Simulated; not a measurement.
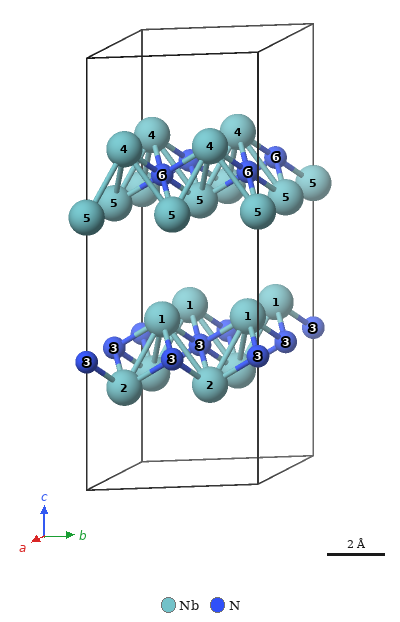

Fig. 1: The input geometry (ball-and-stick view of the 2 × 2 repeat of the cell, with the vacuum cut short, seen slightly off an axis; atoms are numbered from 1 in the order of the input).

**Nb2N: single-point calculation**

The run: single-point calculation of Nb2N (slab, 6 atoms in the cell). Method and program: DFT PBE+D3(BJ), scalar-relativistic, plane waves, PAW, PAW set soft_1, no spin polarisation.

Figures and captions count atoms from 1; the log counts them from 0 in places.

### Input file
```yaml
crystal:
  lattice:
    - [3.1149508386, 0.0, 0.0]
    - [-1.5574754193, 2.6976265578, 0.0]
    - [0.0, 0.0, 22.0289402058]
  atoms:
    - { symbol: Nb, position: [0.3333333333, 0.6666666667, 0.3070719717] }
    - { symbol: Nb, position: [0.6666666667, 0.3333333333, 0.2042767359] }
    - { symbol: "N", position: [0.0, 0.0, 0.2556743538] }
    - { symbol: Nb, position: [0.6666666667, 1.3333333333, 0.5959860113] }
    - { symbol: Nb, position: [1.0, 1.0, 0.4931907755] }
    - { symbol: "N", position: [0.3333333333, 0.6666666667, 0.5445883934] }
basis:
  ecutwfc: 420
kpoints:
  mp_grid: { grid: [12, 12, 1] }
hamiltonian:
  xc: pbe
  pseudopotentials: { kind: paw, paw: { folder: soft_1 } }
  dispersion: d3bj
scf:
  occupations: { method: gaussian, width: 0.1 }
output:
  forces: true
  eigenvalues: true
  write_density: true
  write_potential: true
  elf: true
  volumetric_format: npy
efield:
  axis: 3
  dipole_correction: true
  ramp_width: 0.04
```

Command:
```bash
dft run input.yaml --threads 1 --pin off --max-ram 3072MiB --backend cpu --events-out ev --progress --plain --runs-dir out
```

### Output
```
Engine: dft, aarch64-unknown-linux-gnu
Pseudopotentials: kind: paw
Pseudopotential: Nb, paw, valence charge 13, recommended cutoff 420 eV (normal), [file]
Pseudopotential: N, paw, valence charge 5, recommended cutoff 420 eV (normal), [file]
Functional definition: PBE
  parameter kappa = 0.804
  parameter beta = 0.06672455060314922
  exchange = pbe_x(kappa = kappa, mu = beta*pi^2/3)
  correlation = pbe_c(beta = beta)
Crystal: 6 atoms, lattice volume = 185.109 Å³
Basis set: ecut = 420 eV, 3577 PW (Γ), exchange–correlation on 48×48×300 points (8 copies of the dense FFT grid, shifted against one another)
Bands: 38, of which v1, the nominal top of the filled ones, is band 31 counted from 1 (30 counted from 0)
Symmetry: 6 space group operations
k-points: 19 of 144 (time reversal used)
Non-local potential: Nb, projectors of the file, l = 0: 3, l = 1: 2, l = 2: 2, l = 3: 1
Non-local potential: N, projectors of the file, l = 0: 2, l = 1: 2, l = 2: 1
PAW form: soft (Blöchl's): semilocal exchange-correlation on the pseudo side does not see the compensation charge
PAW one-centre angular grid: Nb, 590 points (default); XC on 64 Gauss nodes
PAW one-centre angular grid: N, 110 points (default); XC on 64 Gauss nodes
Initial density: superposition of atomic densities (neutral atoms: chi_scale 0, normalization atom)
Initial wavefunctions: pseudopotential atomic-orbital guess
Functional: x = pbe(κ = 0.804, μ = 0.2195149727645171), c = pbe(β = 0.06672455060314922)
SCF iter   1: F=—  HF=-18988.267350 eV  |F-HF|=—  |Δ(HF+E_count)|=         —  Δρ=1.10e-1  dr2=3.89e1  ethr=3.10e-3  p=-0.000 e·Å  D=-7.97e-8 V/Å  ΔV_dip=0.00 eV  dr2_dipole=1.74e-6  V_vac-E_F(+/−)=5.75/5.75 eV  ⟨swp⟩=7.7  Hψ=3605  notcnv=0
efield: sawtooth ramp at fractional position 0.8801 (placed from the atoms, in the widest stretch of the axis that holds none; the zero of the levels goes with the place), width 0.0400; the density the first Hamiltonian is built on has a dipole p = -0.000 e·Å; the dipole correction subtracts the counter field D = -7.97e-8 V/Å, which shifts the + side's vacuum level by +0.00 eV against the − side's; the planar-averaged density in the ramp window peaks in size at 3.3e-6 e/Å³
preconditioner: auto → LDOS  [metal: Δε(μ)=0.022 eV  Ē_g=6.590 eV  σ=0.100 eV  W_gap=0.12  n_scr=14 (ndim 8)  ℏωp=13.9 eV  f_vac=0.421  D(μ)=6.24/eV (n_scr^D=46)  β→1.0]
SCF iter   2: F=—  HF=-18979.666575 eV  |F-HF|=—  |Δ(HF+E_count)|=    8.60e0  Δρ=3.55e-2  dr2=3.76e0  ethr=3.10e-3  p=0.000 e·Å  D=5.44e-6 V/Å  ΔV_dip=-0.00 eV  dr2_dipole=5.96e-5  V_vac-E_F(+/−)=5.04/5.04 eV  ⟨swp⟩=4.4  Hψ=2014  notcnv=0  defer=22
SCF iter   3: F=—  HF=-18979.680382 eV  |F-HF|=—  |Δ(HF+E_count)|=   1.38e-2  Δρ=1.83e-2  dr2=1.10e0  ethr=3.10e-3  p=0.000 e·Å  D=7.20e-5 V/Å  ΔV_dip=-0.00 eV  dr2_dipole=3.47e-5  V_vac-E_F(+/−)=4.59/4.59 eV  ⟨swp⟩=3.2  Hψ=1453  notcnv=0  defer=22
SCF iter   4: F=—  HF=-18979.467632 eV  |F-HF|=—  |Δ(HF+E_count)|=   2.13e-1  Δρ=3.44e-3  dr2=4.97e-2  ethr=1.77e-3  p=-0.000 e·Å  D=-4.54e-5 V/Å  ΔV_dip=0.00 eV  dr2_dipole=4.96e-6  V_vac-E_F(+/−)=4.58/4.58 eV  ⟨swp⟩=2.6  Hψ=1441  notcnv=0  defer=26
SCF iter   5: F=—  HF=-18979.463912 eV  |F-HF|=—  |Δ(HF+E_count)|=   3.72e-3  Δρ=1.17e-3  dr2=2.51e-3  ethr=8.02e-5  p=-0.000 e·Å  D=-4.48e-6 V/Å  ΔV_dip=0.00 eV  dr2_dipole=6.31e-8  V_vac-E_F(+/−)=4.63/4.63 eV  ⟨swp⟩=2.7  Hψ=1274  notcnv=0  defer=26
SCF iter   6: F=—  HF=-18979.464638 eV  |F-HF|=—  |Δ(HF+E_count)|=   7.26e-4  Δρ=2.41e-4  dr2=1.11e-4  ethr=4.04e-6  p=-0.000 e·Å  D=-2.32e-5 V/Å  ΔV_dip=0.00 eV  dr2_dipole=1.44e-7  V_vac-E_F(+/−)=4.61/4.60 eV  ⟨swp⟩=2.9  Hψ=1356  notcnv=0  defer=26
SCF iter   7: F=—  HF=-18979.464715 eV  |F-HF|=—  |Δ(HF+E_count)|=   7.67e-5  Δρ=6.77e-5  dr2=2.67e-5  ethr=1.79e-7  p=0.000 e·Å  D=3.99e-6 V/Å  ΔV_dip=-0.00 eV  dr2_dipole=3.27e-8  V_vac-E_F(+/−)=4.60/4.60 eV  ⟨swp⟩=2.7  Hψ=1323  notcnv=0  defer=26
SCF iter   8: F=—  HF=-18979.464579 eV  |F-HF|=—  |Δ(HF+E_count)|=   1.36e-4  Δρ=1.23e-5  dr2=2.89e-7  ethr=4.30e-8  p=-0.000 e·Å  D=-2.29e-6 V/Å  ΔV_dip=0.00 eV  dr2_dipole=1.30e-10  V_vac-E_F(+/−)=4.60/4.60 eV  ⟨swp⟩=2.8  Hψ=1280  notcnv=0  defer=26
SCF iter   9: F=-18979.464579 eV  HF=-18979.464579 eV  |F-HF|=8.76e-9  |Δ(HF+E_count)|=   2.64e-7  Δρ=3.80e-6  dr2=4.33e-8  ethr=1.61e-10  p=0.000 e·Å  D=6.30e-7 V/Å  ΔV_dip=-0.00 eV  dr2_dipole=1.03e-10  V_vac-E_F(+/−)=4.59/4.59 eV  ⟨swp⟩=21.4  Hψ=7228  notcnv=0
SCF 1 converged in 9 iterations: F = -18979.464579 eV  dr2 = 4.33e-8
  greatest PAW one-centre occupation: 0.998 electrons in one spin orbital (limit 2), on the Nb atom at site 3 (counted from 0), in its partial waves of l = 0
WARN: The output density's exchange-correlation potential varies sharply where the density is thin. Do not read a vacuum level from v_tot or v_xc, or from such a field of the output density. On a cell that repeats whose density bears no net charge and no dipole along the vacuum's axis use v_es (v_loc + v_h of the components); under efield.dipole_correction with no amplitude use v_es + v_field, which holds any external_charges[].barrier, or the levels of the report's work_function block, which leave it out; under a non-zero efield.amplitude the vacuum is tilted and has no level; on a cell that repeats and bears such a dipole with no correction it is tilted too, and efield.dipole_correction with no amplitude gives each side of its ramp a level where efield: is served; in a cell that repeats whose density bears a net charge (total_charge, or a fill off its count) it is curved and has none; of a slab under crystal.periodic whose density bears no net charge use v_es, which has a level on each side, short of where the two are joined; of another it falls or rises all the way out and has none; of a slab beside external_charges read slab_vacuum_level instead, which it has where they leave it neutral. The grid or the basis barely resolves most such structure, and the values can differ between equally converged runs; as a rule a tighter scf.convergence.dr2_threshold does not remove it. Where the density itself ripples (under the LDA too) a higher basis.ecutwfc lessens it. The files hold the spikes' plane waves up to the density's cutoff. Files: v_tot_of_output_density and the like, and their columns of v_z.tsv (output.write_potential); v_xc_of_output_density and the like, and their columns of v_comp_z.tsv (output.write_potential_components). Measured: with its Gaussian average of σ = 0.25 Å subtracted twice, the exchange-correlation potential is over 0.1 eV at 2012 of the grid points where the equally averaged density (valence and model cores) is under 1e-3 e/Å³, and 1.13 eV at the most among them, at an averaged density of 6.5e-7 e/Å³. The input density's (outcome.potential() and, of a run that writes arrays, v_tot and v_xc) is over 0.1 eV, so measured, at 9 points of its own thin density, 0.258 eV at the most. See output.write_potential in the manual, Limitations
SCF converged after 9 iterations
Free energy (F): -18979.464579 eV
Harris-Foulkes:  -18979.464579 eV  (|F-HF|=8.76e-9)
Internal energy: -18979.446045 eV  (E = F + TS)
E sigma→0 (E₀):  -18979.455312 eV
Entropy (-TS):   -0.018534 eV (-3.089 meV/atom)
Fermi energy:    5.753227 eV
Dipole field:    D = -0.000014 V/Å  (p = -0.000014 e·Å, saw-weighted, corrected)
Work function:   Φ+ = 4.5948 eV   Φ− = 4.5945 eV
Levels:          The Fermi level and band energies are counted from a zero that moves with the ramp; work functions are not
--- Per-component energies (eV) ---
  E_band       = -1011.134675
  E_kinetic    = 1747.913589
  E_local      = -38754.019259  (includes V_loc(G=0)·N_el)
  E_nonlocal   = 447.764064
  E_hartree    = 18503.185489
  E_xc         = -779.079928
  E_vxc        = -949.845060  (∫ρ·V_xc dr)
  E_paw        = -12583.800804  (= ΣΔE_a)
  E_vpaw       = -509.301365  (= ΣTr[D̂ρ^β])
  E_aug_tail   = 0.001901  (compensation charges beyond the density's cutoff)
  E_efield     = 0.000000  (sawtooth field / dipole correction)
  E_vefield    = 0.000000  (∫n·V_field dr)
  E_ewald      = 12440.818558
  E_disp       = -2.229656  (pairwise vdW)
  E_smearing   = -0.018534  (= −TS)
  E_closure    = -0.000000  (closes the sum)
  Σ components = -18979.464579   (vs F -18979.464579, Δ=0.00e0)
--- Forces (eV/Å), atoms counted from 1 ---
  atom   1  Nb     0.00000000     0.00000000     0.99496452
  atom   2  Nb    -0.00000000    -0.00000000    -0.14981737
  atom   3  N      0.00000000     0.00000000     0.13017816
  atom   4  Nb     0.00000000     0.00000000     0.14986398
  atom   5  Nb    -0.00000000    -0.00000000    -0.99501222
  atom   6  N     -0.00000000    -0.00000000    -0.13018894
  max |Σ_I F_I| component: 1.19e-5 eV/Å
--- Band table (eV; the first three rows and the last of 19) ---
  k-point 0: bands = ["-49.8570", "-49.8568", "-49.6972", "-49.6971", "-26.5053", "-26.5022", "-25.5929", "-25.5890", "-25.5796", "-25.5796", "-25.5795", "-25.5795", "-25.4615", "-25.4615", "-25.4614", "-25.4614", "-10.7405", "-10.7368", "-2.0352", "-2.0205", "-0.7536", "-0.7536", "-0.7527", "-0.7527", "3.2958", "4.2632", "4.5626", "4.8036", "4.8036", "4.8132", "4.8132", "5.0553", "5.0641", "6.7166", "6.7166", "6.7238", "6.7238", "6.9158"]
  k-point 1: bands = ["-49.8489", "-49.8488", "-49.6940", "-49.6939", "-26.4929", "-26.4901", "-25.6724", "-25.6708", "-25.5997", "-25.5996", "-25.5588", "-25.5569", "-25.4994", "-25.4991", "-25.4635", "-25.4634", "-10.7084", "-10.7052", "-1.8825", "-1.8690", "-0.8757", "-0.8659", "-0.7192", "-0.7184", "3.4288", "4.3187", "4.3404", "4.5068", "4.7277", "4.9305", "4.9418", "5.1170", "5.1255", "6.0369", "6.2865", "6.6489", "6.6698", "7.1636"]
  k-point 2: bands = ["-49.8265", "-49.8264", "-49.6856", "-49.6855", "-26.4621", "-26.4599", "-25.8271", "-25.8258", "-25.6498", "-25.6496", "-25.6105", "-25.6099", "-25.5505", "-25.5485", "-25.4734", "-25.4733", "-10.6337", "-10.6317", "-1.5238", "-1.5097", "-1.0810", "-1.0624", "-0.6390", "-0.6386", "3.5054", "3.7043", "3.8874", "4.5997", "4.6693", "4.9609", "5.2337", "5.2758", "5.2926", "5.9566", "6.3112", "6.7241", "6.7491", "7.3296"]
  k-point 18: bands = ["-49.6816", "-49.6816", "-49.6814", "-49.6814", "-26.3095", "-26.3095", "-26.2331", "-26.2326", "-26.2054", "-26.2054", "-25.8545", "-25.8544", "-25.6624", "-25.6620", "-25.6331", "-25.6331", "-10.4542", "-10.4541", "-1.0266", "-1.0172", "-1.0145", "-1.0145", "-0.1102", "-0.1102", "4.1445", "4.1743", "4.1743", "4.2987", "4.2987", "4.3172", "5.9734", "5.9734", "6.7412", "6.9296", "6.9296", "7.0567", "8.4421", "8.5923"]
```

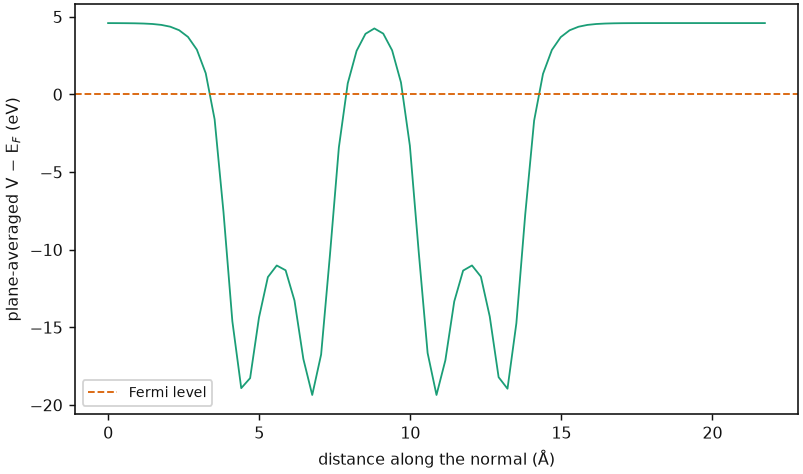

Fig. 2: Plane average of the electrostatic potential energy of an electron across the cell, from the Fermi level. The vacuum level lies 4.59 eV above the Fermi level.

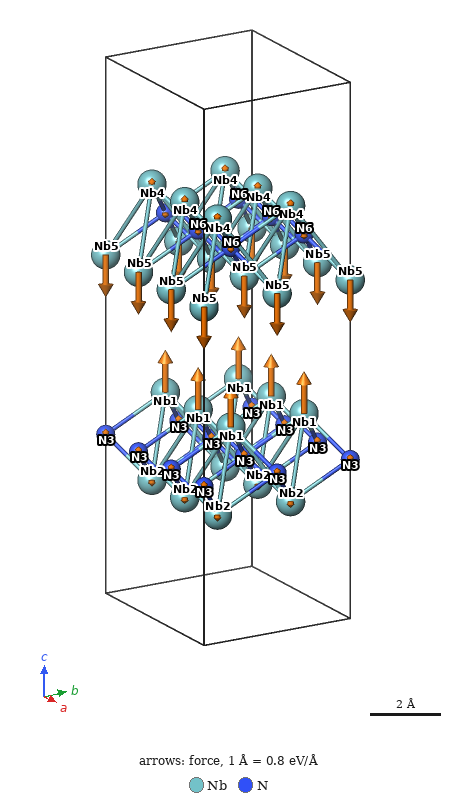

Fig. 3: Forces on the atoms as orange arrows (ball-and-stick view of the 3 × 2 repeat of the cell, with the vacuum cut short, seen slightly off an axis; atoms are numbered from 1 in the order of the input). The largest act on Nb1, Nb5 (1.00 eV/Å). The geometry is not a stationary point of this energy.

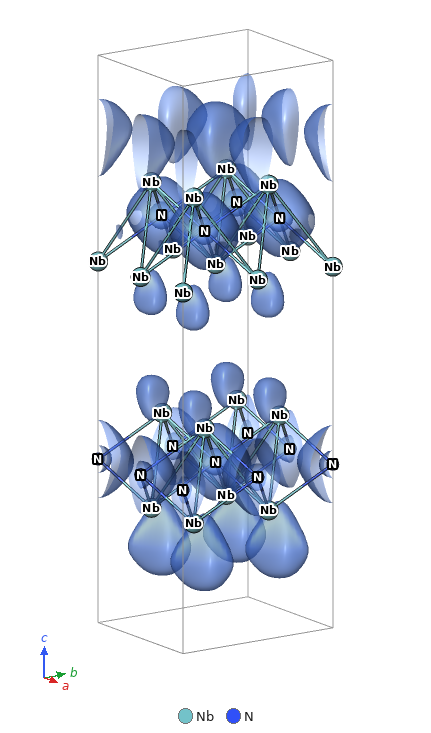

Fig. 4: Isosurface of the electron localisation function at 0.55 (blue), seen slightly off an axis. Only the valence region is drawn (cores and ρ < 0.01 e/Å³ removed). Sticks mark near contacts. Counts are for one cell; the picture repeats the cell along the surface. Profiles from the grid: Nb–N (2.13 Å): the ELF peaks at about 0.80 in the valence shell of N, 0.6 Å from its nucleus, and drops to about 0.20 between the two atoms (a polar contact without a shared pair, in a metal). Nb–Nb (2.89 Å): the ELF is about 0.25 at the midpoint (no shared electron pair). Core electrons are frozen (PAW), so the fields are smoothed inside the atomic spheres.

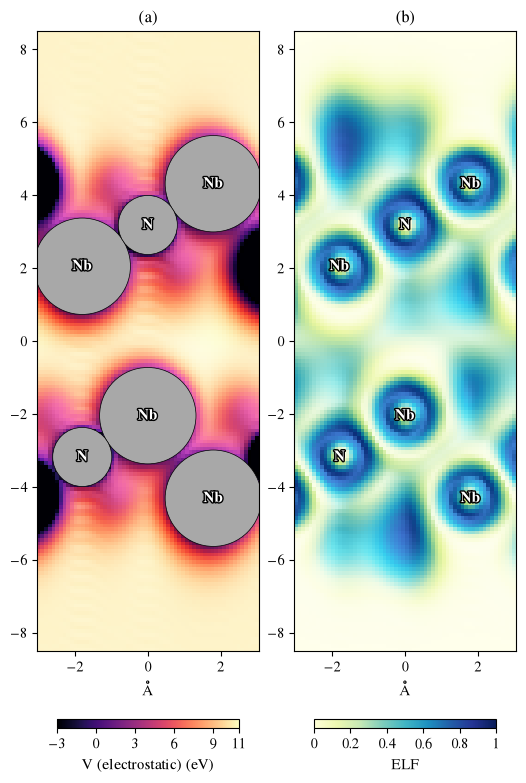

Fig. 5: (a) electrostatic potential energy of an electron; (b) ELF on the (110) plane of the calculation cell, a cut from vacuum to vacuum. Grey discs, where drawn, cover atomic cores. Nb–N (2.13 Å): the ELF peaks at about 0.80 in the valence shell of N, 0.6 Å from its nucleus, and drops to about 0.20 between the two atoms; a polar contact without a shared pair, in a metal. Nb–Nb (2.89 Å): the ELF is about 0.25 at the midpoint; no shared electron pair. The strong features right at Nb lie inside the PAW spheres (semicore, d or f shells) and say nothing about bonding.

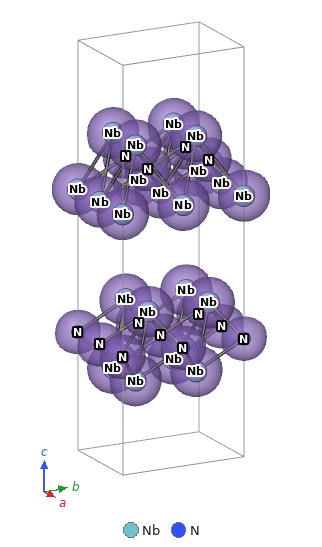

Fig. 6: Isosurface of the valence pseudo-density at 0.8 e/Å³ (purple), seen slightly off an axis. Sticks mark near contacts. At this value the density breaks into separate islands; it holds about 70 % of the electrons treated as valence (semicore included). It is pinched off along the Nb–N (2.13 Å) and Nb–Nb (2.89 Å) contacts. On the grid the lowest density along these lines, outside the cores, is 0.65 e/Å³ (Nb–N, 2.13 Å) and 0.3 e/Å³ (Nb–Nb, 2.89 Å).

### Results in brief

- outcome: converged
- electrons treated: 62
- free energy: −18979.4646 eV
- work function, top face: 4.59 eV
- work function, bottom face: 4.59 eV
- Fermi energy: 5.753 eV
- gap on the k-point mesh: none (metallic)
- work function (upper face): 4.59 eV
- largest force (length of the vector): 0.995 eV/Å
- hardware: 1 thread of Arm Neoverse N1, 98 GiB of memory available, shared host
- wall time: 30 s
- peak memory: 0.41 GiB

The program warns: the exchange-correlation potential is rough where the density is thin.
